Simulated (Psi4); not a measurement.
Run report: C₂H₂F₄ (charge +1), single-point calculation

System: C₂H₂F₄, charge +1, multiplicity 2.
Method: MP3/cc-pVDZ, UHF (Psi4 1.11).

The run did not end well. The geometry is that of the parent species in another charge or spin state. The geometry comes from this level: PBE0-D4/def2-TZVP.

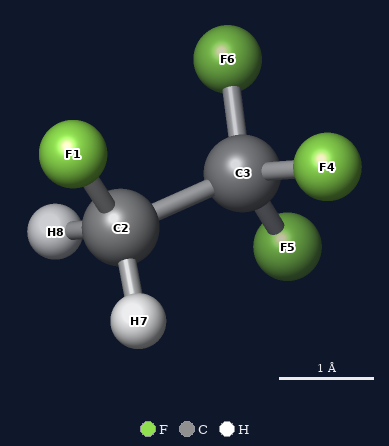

**Figure 1.** The structure (ball-and-stick view, seen at a tilt; atoms are numbered from 1 in the order of the input).

**Outcome**

```tsv
quantity	value
outcome	not converged
hardware	1 thread of Intel Xeon (Granite Rapids), 64 GiB of memory available, shared host
wall time	14 s
peak memory	0.36 GiB
```

**What went wrong**

The run did not converge: “psi4.driver.p4util.exceptions.SCFConvergenceError: Could not converge SCF iterations in 200 iterations.” Its last values are not results.

**The input (job.py)**
```python
import psi4

psi4.set_memory(1600000000)
psi4.set_num_threads(1)
psi4.core.set_output_file('psi4.out', False)

with open('c2h2f4.xyz') as f:
    atoms = ''.join(f.readlines()[2:])
mol = psi4.geometry('1 2\n' + atoms + 'symmetry c1')

psi4.set_options({
    'basis': 'cc-pVDZ',
    'reference': 'uhf',
    'puream': True,
    'e_convergence': 1e-09,
    'd_convergence': 1e-06,
    'scf_type': 'pk',
    'num_frozen_docc': 6,
    'maxiter': 200,
    'mp_type': 'conv',
    'damping_percentage': 30,
    'guess': 'sap',
})

e, wfn = psi4.energy("mp3", molecule=mol, return_wfn=True)
print('E =', round(e, 9))
```

**File c2h2f4.xyz**
```
8
C2H2F4
F     -0.224600    -1.506500     0.915200
C     -0.211200    -0.737800    -0.211700
C      0.211200     0.674300     0.135500
F      1.434400     0.711300     0.662400
F      0.217100     1.411800    -0.982100
F     -0.624600     1.243600     1.002900
H      0.502000    -1.148600    -0.930100
H     -1.212300    -0.705100    -0.647900
```

Run as:
```bash
python job.py
```

**What the program printed**
```
=> Loading Basis Set <=

    Name: CC-PVDZ
    Role: ORBITAL
    Keyword: BASIS

         ---------------------------------------------------------
                                   SCF
                              UHF Reference
                        1 Threads,   1525 MiB Core
         ---------------------------------------------------------

  ==> Geometry <==

    Molecular point group: c1
    Full point group: C1

    Geometry (in Angstrom), charge = 1, multiplicity = 2:

       Center              X                  Y                   Z               Mass
    ------------   -----------------  -----------------  -----------------  -----------------
         F           -0.367004330258    -1.827163275377     0.642065002522    18.998403162730
         C           -0.353604330258    -1.058463275377    -0.484834997478    12.000000000000
         C            0.068795669742     0.353636724623    -0.137634997478    12.000000000000
         F            1.291995669742     0.390636724623     0.389265002522    18.998403162730
         F            0.074695669742     1.091136724623    -1.255234997478    18.998403162730
         F           -0.767004330258     0.922936724623     0.729765002522    18.998403162730
         H            0.359595669742    -1.469263275377    -1.203234997478     1.007825032230
         H           -1.354704330258    -1.025763275377    -0.921034997478     1.007825032230

  Running in c1 symmetry.

  Rotational constants: A =      0.17920  B =      0.09358  C =      0.09220 [cm^-1]
  Rotational constants: A =   5372.36916  B =   2805.47529  C =   2764.03758 [MHz]
  Nuclear repulsion =  273.039960987056929

  Charge       = 1
  Multiplicity = 2
  Electrons    = 49
  Nalpha       = 25
  Nbeta        = 24

  ==> Algorithm <==

  SCF Algorithm Type is PK.
  DIIS enabled.
  MOM disabled.
  Fractional occupation disabled.
  Guess Type is SAP.
  Energy threshold   = 1.00e-09
  Density threshold  = 1.00e-06
  Integral threshold = 1.00e-12

  ==> Primary Basis <==

  Basis Set: CC-PVDZ
    Blend: CC-PVDZ
    Number of shells: 42
    Number of basis functions: 94
    Number of Cartesian functions: 100
    Spherical Harmonics?: true
    Max angular momentum: 2

  ==> Integral Setup <==

  Using in-core PK algorithm.
   Calculation information:
      Number of atoms:                   8
      Number of AO shells:              42
      Number of primitives:            142
      Number of atomic orbitals:       100
      Number of basis functions:        94

      Integral cutoff                 1.00e-12
      Number of threads:                 1

  Performing in-core PK
  Using 19940690 doubles for integral storage.
  We computed 383523 shell quartets total.
  Whereas there are 408156 unique shell quartets.

  ==> DiskJK: Disk-Based J/K Matrices <==

    J tasked:                  Yes
    K tasked:                  Yes
    wK tasked:                  No
    Memory [MiB]:             1144
    Schwarz Cutoff:          1E-12

  Minimum eigenvalue in the overlap matrix is 4.6771615673E-03.
  Reciprocal condition number of the overlap matrix is 9.9832847013E-04.
    Using symmetric orthogonalization.

  ==> Pre-Iterations <==

  ==> SAP guess <==

   => Molecular Quadrature <=

    Radial Scheme          =       TREUTLER
    Pruning Scheme         =           NONE
    Nuclear Scheme         =       TREUTLER

    Blocking Scheme        =         OCTREE
    BS radius alpha        =              1
    Pruning alpha          =              1
    Radial Points          =             75
    Spherical Points       =            302
    Total Points           =         172301
    Total Blocks           =           1343
    Max Points             =            256
    Max Functions          =             94
    Weights Tolerance      =       1.00E-15

   -------------------------------------------------------
    Irrep   Nso     Nmo     Nalpha   Nbeta   Ndocc  Nsocc
   -------------------------------------------------------
     A         94      94      25      24      24       1
   -------------------------------------------------------
    Total      94      94      25      24      24       1
   -------------------------------------------------------

  ==> Iterations <==

                        Total Energy        Delta E     RMS |[F,P]|

   @UHF iter   1:  -472.36811830145666   -4.72368e+02   2.20377e-02 ADIIS/DIIS
   @UHF iter   2:  -473.29933008692171   -9.31212e-01   1.57576e-02 ADIIS/DIIS/DAMP=30%
   @UHF iter   3:  -474.05687872400665   -7.57549e-01   3.64097e-03 ADIIS/DIIS/DAMP=30%
   @UHF iter   4:  -473.84600982983500    2.10869e-01   3.15028e-03 ADIIS/DIIS/DAMP=30%
   @UHF iter   5:  -474.18627493335492   -3.40265e-01   1.17785e-03 ADIIS/DIIS/DAMP=30%
   @UHF iter   6:  -474.15880675792005    2.74682e-02   4.39236e-04 ADIIS/DIIS/DAMP=30%
   @UHF iter   7:  -474.17180989196692   -1.30031e-02   2.66515e-04 ADIIS/DIIS/DAMP=30%
   @UHF iter   8:  -474.18393938885885   -1.21295e-02   2.09433e-04 ADIIS/DIIS/DAMP=30%
   @UHF iter   9:  -474.17718270014313    6.75669e-03   2.57469e-04 ADIIS/DIIS/DAMP=30%
   @UHF iter  10:  -474.17847495373127   -1.29225e-03   1.28728e-04 ADIIS/DIIS/DAMP=30%
[... 180 lines of further cycles ...]
   @UHF iter 191:  -474.15549189981607   -1.92193e-03   7.81887e-04 ADIIS/DIIS/DAMP=30%
   @UHF iter 192:  -474.15651195039220   -1.02005e-03   7.18612e-04 ADIIS/DIIS/DAMP=30%
   @UHF iter 193:  -474.16224787474567   -5.73592e-03   5.62714e-04 ADIIS/DIIS/DAMP=30%
   @UHF iter 194:  -474.16580284654179   -3.55497e-03   4.91846e-04 ADIIS/DIIS/DAMP=30%
   @UHF iter 195:  -474.16605112132982   -2.48275e-04   4.33215e-04 ADIIS/DIIS/DAMP=30%
   @UHF iter 196:  -474.16457170128518    1.47942e-03   4.17491e-04 ADIIS/DIIS/DAMP=30%
   @UHF iter 197:  -474.17517260851150   -1.06009e-02   2.68464e-04 ADIIS/DIIS/DAMP=30%
   @UHF iter 198:  -474.17369111136986    1.48150e-03   3.41461e-04 ADIIS/DIIS/DAMP=30%
   @UHF iter 199:  -474.17025738355437    3.43373e-03   4.17927e-04 ADIIS/DIIS/DAMP=30%
   @UHF iter 200:  -474.16917255692789    1.08483e-03   4.08513e-04 ADIIS/DIIS/DAMP=30%

PsiException: Could not converge SCF iterations in 200 iterations.

  Failed to converge.
```

**Standard output**
```
psi4.driver.p4util.exceptions.SCFConvergenceError: Could not converge SCF iterations in 200 iterations.
```
